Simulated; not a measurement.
```yaml
atoms:
  - { symbol: C, position_ang: [-0.3240, -0.5254, -0.2576] }
  - { symbol: C, position_ang: [-0.9937, -1.3096, -1.1016] }
  - { symbol: C, position_ang: [0.3095, 0.2164, 0.5409] }
  - { symbol: Li, position_ang: [1.3343, 1.4163, 1.8321] }
  - { symbol: H, position_ang: [-1.9247, -1.7982, -0.7991] }
  - { symbol: H, position_ang: [-0.6293, -1.4844, -2.1183] }
```

Geometry: PBE0-D3(BJ)/pcseg-1.

All numbers below come from isolated molecule in a Gaussian basis; Kohn-Sham density functional theory, functional PBE0.

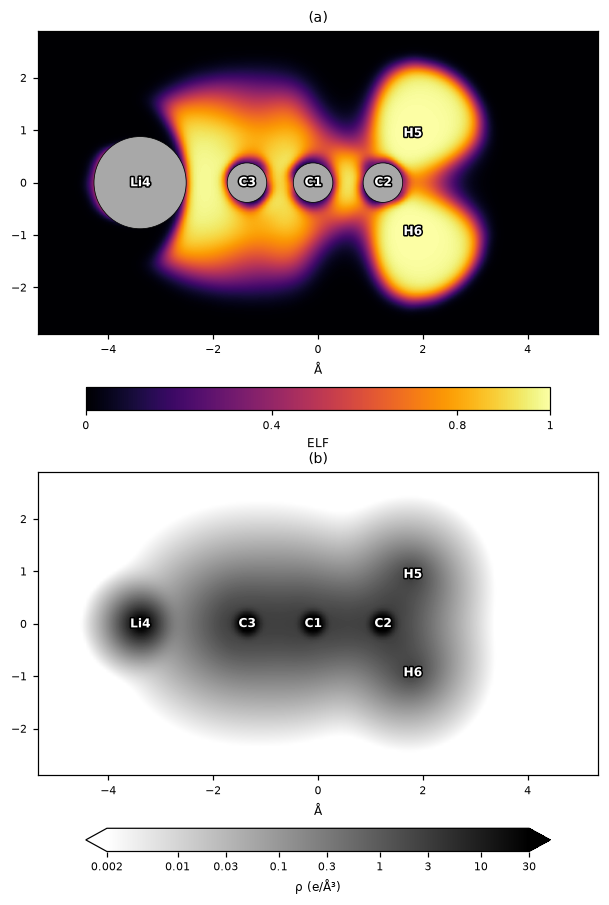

C3H2Li (SMILES [Li][C]#C[CH2+]) (charge +1). (a) ELF; (b) electron density on the molecular plane. Grey discs cover the atomic cores in the ELF map.

Question: Describe what can be read from this map.

Answer:
- The section cuts through C, Li and H sites.
- C–C (1.26 Å): ρ is about 2.7 e/Å³ halfway; the ELF peaks at about 0.90 between the atoms; a short, multiple covalent bond.
- C–Li (2.04 Å): ρ is about 0.43 e/Å³ halfway; the ELF peaks at about 1 in the valence shell of C, 0.8 Å from its nucleus, and is about 0.95 at the midpoint.
- C–H (1.09 Å): ρ is about 2.1 e/Å³ halfway; the ELF climbs to about 1 towards the hydrogen, as it does in any bond to H: an ordinary covalent bond to hydrogen.
- C–C (1.33 Å): ρ is about 2.4 e/Å³ halfway; the ELF peaks at about 0.95 between the atoms (a short, multiple covalent bond).

The run behind this (6 atoms in its input) took 3.6 s of wall time on one thread of Arm Neoverse V2. Launch command: `dft run input.yaml --threads 1 --pin off --max-ram 2610MiB --events-out events.jsonl --progress --plain --runs-dir runs`. The host was shared, so the time is rough. The program was a development build.
